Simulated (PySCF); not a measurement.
Geometry relaxation, with input and output: C2H8N2Si

- system: C2H8N2Si
- method: PBE0-D3(BJ)/def2-SVP geometry optimisation, gas phase (PySCF 2.14.0)

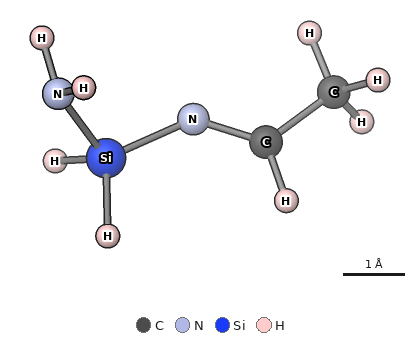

Figure 1. The starting structure (ball-and-stick view, seen at a tilt).

## Summary

| quantity | value |
| --- | --- |
| outcome | converged |
| total energy | −479.474425 hartree |
| dipole moment | 1.72 D |
| point group | C1 |
| hardware | 1 CPU thread, shared host |
| wall time | 59 s |
| peak memory | 0.46 GiB |

## Input
```
{"job": {"xc": "PBE0", "basis": "def2-SVP", "d3": "d3bj", "grid": 1, "shake": 0.01, "kind": "geom"}, "charge": 0, "multiplicity": 1}
C      2.459000     0.146060    -0.084380
C      1.116640    -0.469240     0.202190
N      0.043480    -0.081370    -0.342930
Si    -1.568380    -0.521760    -0.247050
N     -2.566880     0.838630     0.170790
H      3.116620    -0.567900    -0.500060
H      2.887250     0.548500     0.833730
H      2.331830     0.990380    -0.802980
H      1.165090    -1.289890     0.944920
H     -1.935600    -0.891900    -1.606290
H     -1.963960    -1.548340     0.755760
H     -2.493830     1.194290     1.131770
H     -2.585440     1.635670    -0.465790
```

The first line tells a small driver script what to run in PySCF; the rest is the geometry in Å.

Launched with:
```bash
OMP_NUM_THREADS=1 python <driver script> task.json out
```

## Log
```
step   0  E = -479.46637371  max force = 0.044530
step   1  E = -479.47360071  max force = 0.004083
step   2  E = -479.47395459  max force = 0.004988
step   3  E = -479.47386612  max force = 0.008496
step   4  E = -479.47436013  max force = 0.002420
step   5  E = -479.47440633  max force = 0.001279
step   6  E = -479.47442458  max force = 0.000396
step   7  E = -479.47442549  max force = 0.000274
optimisation converged
```

## Trajectory as extended XYZ (Å, eV, eV/Å), 8 frames, from step=0 to step=7
```
13
Properties=species:S:1:pos:R:3:forces:R:3 step=0 energy=-13046.94458
C     2.4590    0.1461   -0.0844   -1.6904   1.6304  -0.1142
C     1.1166   -0.4692    0.2022    0.1999   0.3845  -0.2802
N     0.0435   -0.0814   -0.3429    2.2898   0.2017   0.1123
Si   -1.5684   -0.5218   -0.2470   -2.1076   0.4174   0.4873
N    -2.5669    0.8386    0.1708    0.0277   0.3649   0.3928
H     3.1166   -0.5679   -0.5001    1.1517  -1.1986  -0.5483
H     2.8872    0.5485    0.8337    0.2758  -0.0024   0.3728
H     2.3318    0.9904   -0.8030    0.0531  -0.4558   0.3123
H     1.1651   -1.2899    0.9449   -0.1755  -0.2309   0.1195
H    -1.9356   -0.8919   -1.6063   -0.1938  -0.3796  -0.6122
H    -1.9640   -1.5483    0.7558    0.2046  -0.3076   0.1293
H    -2.4938    1.1943    1.1318   -0.0885  -0.2264  -0.4539
H    -2.5854    1.6357   -0.4658    0.0530  -0.1977   0.0826
13
Properties=species:S:1:pos:R:3:forces:R:3 step=1 energy=-13047.14123
C     2.4923    0.1207   -0.0558    0.1131  -0.0145  -0.1930
C     1.1240   -0.4353    0.1756    0.0257  -0.1054   0.1144
N     0.0901    0.0139   -0.3899   -0.0362   0.2100  -0.1426
Si   -1.5894   -0.4536   -0.2553   -0.1038   0.0324   0.0244
N    -2.6487    0.8476    0.1727    0.1455   0.0465  -0.0345
H     3.1671   -0.6526   -0.4755   -0.1258   0.0978   0.1467
H     2.9356    0.4643    0.8920    0.0418  -0.0659   0.0584
H     2.4437    0.9670   -0.7545   -0.0337  -0.0151  -0.0119
H     1.0911   -1.2840    0.9019   -0.0305  -0.0048  -0.0223
H    -1.9888   -0.9149   -1.6129    0.0095  -0.0324  -0.0261
H    -1.7940   -1.5301    0.7656    0.0277  -0.0495   0.0589
H    -2.5858    1.2225    1.1145   -0.0276  -0.0374   0.0034
H    -2.7311    1.6168   -0.4875   -0.0057  -0.0615   0.0242
13
Properties=species:S:1:pos:R:3:forces:R:3 step=2 energy=-13047.15086
C     2.4994    0.1149   -0.0532   -0.0559   0.1013  -0.1047
C     1.1121   -0.4014    0.1556   -0.0466  -0.2500   0.1793
N     0.0840    0.0543   -0.4175    0.1459   0.2565  -0.1729
Si   -1.5835   -0.4463   -0.2600   -0.0923  -0.0445   0.0441
N    -2.6525    0.8379    0.1807    0.0704   0.0283  -0.0109
H     3.1504   -0.6832   -0.4495   -0.0289   0.0007   0.0326
H     2.9384    0.4371    0.9055   -0.0039  -0.0244   0.0049
H     2.4886    0.9591   -0.7561    0.0076  -0.0021  -0.0003
H     1.0517   -1.2511    0.8783    0.0102  -0.0160   0.0183
H    -1.9896   -0.9294   -1.6099   -0.0022  -0.0099   0.0045
H    -1.7430   -1.5229    0.7750    0.0350  -0.0013   0.0052
H    -2.5881    1.2122    1.1223   -0.0242  -0.0292  -0.0015
H    -2.7619    1.6012   -0.4802   -0.0152  -0.0094   0.0015
13
Properties=species:S:1:pos:R:3:forces:R:3 step=3 energy=-13047.14846
C     2.4777    0.1082   -0.0550   -0.0595  -0.0094   0.4369
C     1.0832   -0.3810    0.1575    0.0912   0.1960  -0.2418
N     0.1001    0.1266   -0.4546   -0.0323  -0.0707   0.0208
Si   -1.5504   -0.4244   -0.2745   -0.0838  -0.2068   0.0733
N    -2.6327    0.8297    0.1882   -0.1027  -0.0116   0.0364
H     3.0923   -0.7186   -0.4189    0.2573  -0.2185  -0.2033
H     2.9241    0.4040    0.9116   -0.0034   0.0894  -0.0904
H     2.4926    0.9429   -0.7686   -0.0032  -0.0321   0.0540
H     0.9751   -1.2333    0.8723    0.0297   0.0511  -0.0009
H    -1.9581   -0.9448   -1.6134   -0.0373   0.0366   0.0530
H    -1.6265   -1.5023    0.7804    0.0023   0.0854  -0.0961
H    -2.5810    1.1912    1.1345   -0.0159   0.0001  -0.0050
H    -2.7903    1.5843   -0.4685   -0.0423   0.0906  -0.0369
13
Properties=species:S:1:pos:R:3:forces:R:3 step=4 energy=-13047.16190
C     2.4965    0.1025   -0.0495   -0.0548  -0.0067   0.0703
C     1.0949   -0.3796    0.1403   -0.0392  -0.0199   0.0231
N     0.0957    0.1135   -0.4584    0.1244   0.0531  -0.0363
Si   -1.5613   -0.4259   -0.2693   -0.0601  -0.0625   0.0283
N    -2.6518    0.8295    0.1881    0.0051  -0.0045  -0.0145
H     3.1259   -0.7204   -0.4210    0.0526  -0.0415  -0.0548
H     2.9310    0.4077    0.9176   -0.0169   0.0282  -0.0212
H     2.5199    0.9406   -0.7576    0.0157   0.0105  -0.0010
H     0.9943   -1.2265    0.8622    0.0095  -0.0003   0.0033
H    -1.9817   -0.9409   -1.6037   -0.0143   0.0135   0.0086
H    -1.6452   -1.4990    0.7806    0.0079   0.0217  -0.0135
H    -2.5999    1.1965    1.1324   -0.0132  -0.0024   0.0038
H    -2.8123    1.5844   -0.4707   -0.0167   0.0105   0.0039
13
Properties=species:S:1:pos:R:3:forces:R:3 step=5 energy=-13047.16316
C     2.4999    0.0963   -0.0479   -0.0201  -0.0093   0.0228
C     1.0942   -0.3746    0.1386   -0.0191  -0.0246   0.0159
N     0.1008    0.1245   -0.4651    0.0658   0.0280  -0.0254
Si   -1.5571   -0.4205   -0.2715   -0.0408  -0.0204   0.0152
N    -2.6563    0.8265    0.1890    0.0162  -0.0021  -0.0084
H     3.1284   -0.7308   -0.4172    0.0098  -0.0068  -0.0198
H     2.9323    0.4053    0.9184   -0.0074   0.0159  -0.0065
H     2.5313    0.9323   -0.7586    0.0097   0.0071  -0.0019
H     0.9857   -1.2187    0.8625    0.0037  -0.0030   0.0037
H    -1.9831   -0.9366   -1.6033   -0.0023   0.0086   0.0003
H    -1.6288   -1.4923    0.7790    0.0055   0.0071  -0.0013
H    -2.6110    1.1907    1.1347   -0.0093  -0.0019   0.0010
H    -2.8303    1.5804   -0.4676   -0.0118   0.0012   0.0044
13
Properties=species:S:1:pos:R:3:forces:R:3 step=6 energy=-13047.16365
C     2.5020    0.0909   -0.0453    0.0081  -0.0093  -0.0082
C     1.0933   -0.3730    0.1349   -0.0005   0.0088   0.0051
N     0.1068    0.1335   -0.4749    0.0002  -0.0070   0.0032
Si   -1.5524   -0.4148   -0.2739   -0.0115   0.0021  -0.0035
N    -2.6583    0.8245    0.1899    0.0204   0.0017   0.0012
H     3.1307   -0.7384   -0.4117   -0.0053   0.0074   0.0039
H     2.9303    0.4041    0.9214   -0.0026   0.0005   0.0015
H     2.5408    0.9253   -0.7579   -0.0003   0.0003   0.0002
H     0.9761   -1.2148    0.8603   -0.0002  -0.0021  -0.0021
H    -1.9839   -0.9329   -1.6029    0.0021   0.0036  -0.0037
H    -1.6102   -1.4843    0.7790    0.0001   0.0000   0.0020
H    -2.6201    1.1863    1.1368   -0.0043  -0.0019  -0.0002
H    -2.8488    1.5760   -0.4647   -0.0063  -0.0041   0.0006
13
Properties=species:S:1:pos:R:3:forces:R:3 step=7 energy=-13047.16368
C     2.5025    0.0904   -0.0454    0.0053  -0.0011  -0.0038
C     1.0934   -0.3722    0.1363    0.0010   0.0045  -0.0022
N     0.1074    0.1338   -0.4746   -0.0055  -0.0085   0.0017
Si   -1.5522   -0.4144   -0.2752   -0.0037   0.0044  -0.0001
N    -2.6579    0.8239    0.1903    0.0141   0.0051   0.0013
H     3.1308   -0.7399   -0.4097   -0.0041   0.0035   0.0044
H     2.9306    0.4061    0.9205    0.0006  -0.0004   0.0018
H     2.5415    0.9230   -0.7600   -0.0011  -0.0001   0.0005
H     0.9758   -1.2128    0.8629   -0.0008  -0.0015  -0.0018
H    -1.9830   -0.9299   -1.6055    0.0026   0.0025  -0.0019
H    -1.6102   -1.4850    0.7766    0.0000  -0.0019   0.0003
H    -2.6216    1.1839    1.1379   -0.0032  -0.0023  -0.0005
H    -2.8510    1.5757   -0.4632   -0.0052  -0.0040   0.0003
```

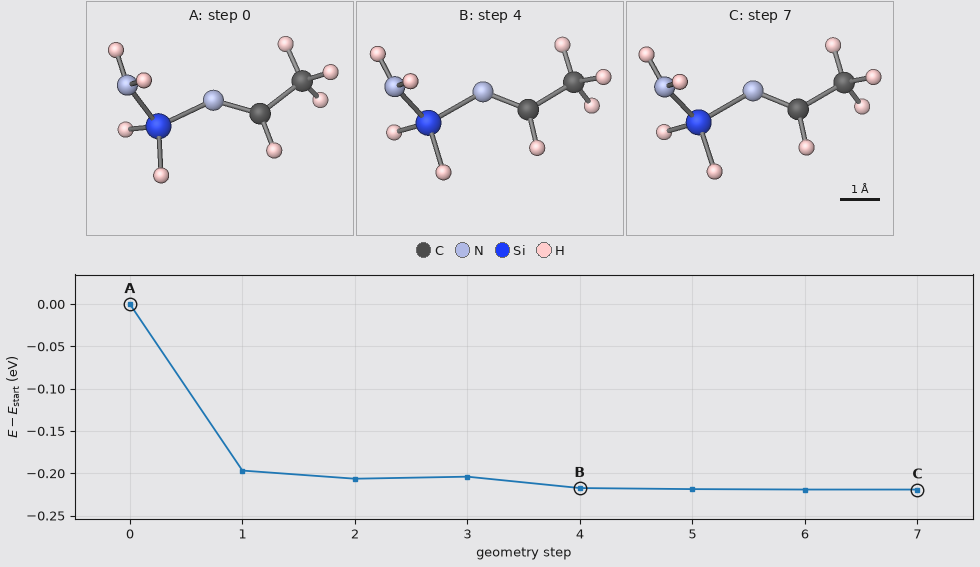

Figure 2. Frames of the relaxation (ball-and-stick view, seen at a tilt) above the curves, on which the letters mark them (steps are counted from 0).

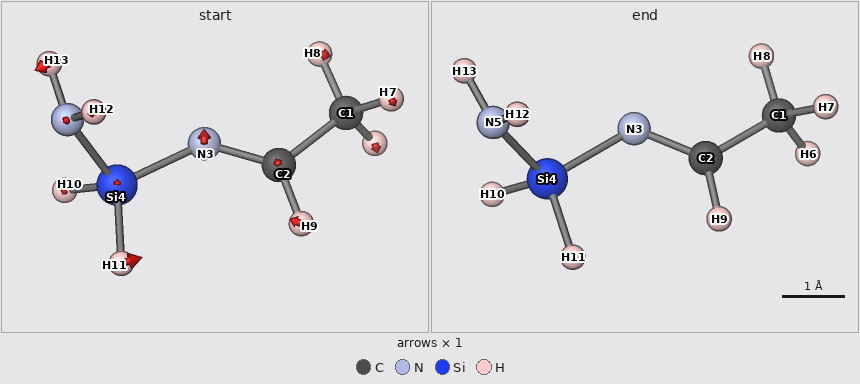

Figure 3. Before (left) and after (right) the relaxation, at one scale (ball-and-stick view, seen at a tilt). The red arrows give the displacements, at true length. Over 7 geometry steps the energy falls by 0.219 eV. The largest force component goes from 2.3 to 0.014 eV/Å. The largest move after the best rigid fit is that of H11, 0.37 Å. Largest moves by element: H 0.37 Å, N 0.26 Å, C 0.13 Å, Si 0.10 Å. Among the contacts that change: N3–Si4 1.674 → 1.759 Å, C1–H6 1.056 → 1.103 Å, Si4–H10 1.456 → 1.490 Å, C1–H8 1.116 → 1.098 Å. Among the angles that change: C2–N3–Si4 135.4° → 123.8°, N3–Si4–H11 118.4° → 109.8°, N5–Si4–H11 103.0° → 107.3°. (Atoms are counted from 1 in the order of the input.)

Hardware: one thread of Arm Neoverse N1. The machine was shared with other jobs.
